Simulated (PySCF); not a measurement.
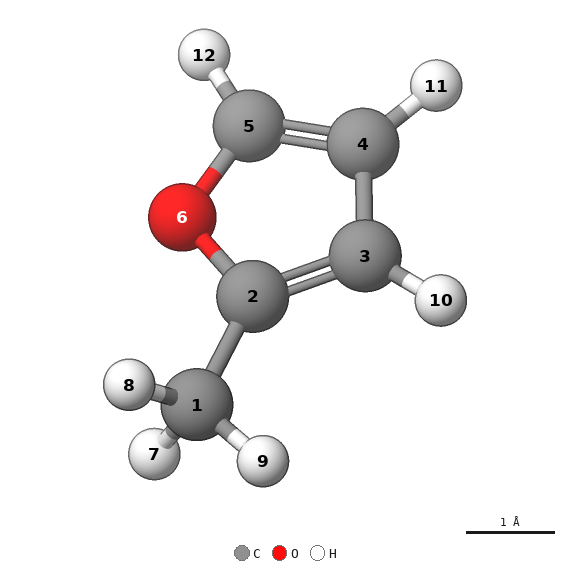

Numbered structure. Computed geometry: PBE0-D3(BJ)/def2-SVP optimisation. No frequency run is at hand to confirm it as a minimum.

### How are the neighbours of atom 3 arranged?

C3 has 3 neighbours (C2 at 1.37, C4 at 1.43, H10 at 1.09 Å); the arrangement is trigonal planar.

### How are the neighbours of atom 6 arranged?

O6 has 2 neighbours (C2 at 1.35, C5 at 1.35 Å); the arrangement is bent.

### How are the neighbours of atom 1 arranged?

C1 has 4 neighbours (C2 at 1.48, H7 at 1.10, H8 at 1.10, H9 at 1.10 Å); the arrangement is tetrahedral.

### How are the neighbours of atom 5 arranged?

C5 has 3 neighbours (C4 at 1.36, O6 at 1.35, H12 at 1.09 Å); the arrangement is trigonal planar.

### What is the dihedral angle C3–C2–O6–C5?

0° in size, that is syn (eclipsed).

Run time: the PBE0-D3(BJ)/def2-SVP geometry optimisation behind this (12 atoms in its input) took 37 s on one thread of Intel Xeon at 2.3 GHz, with a peak memory of 0.49 GiB. The host was shared, so the time is rough.
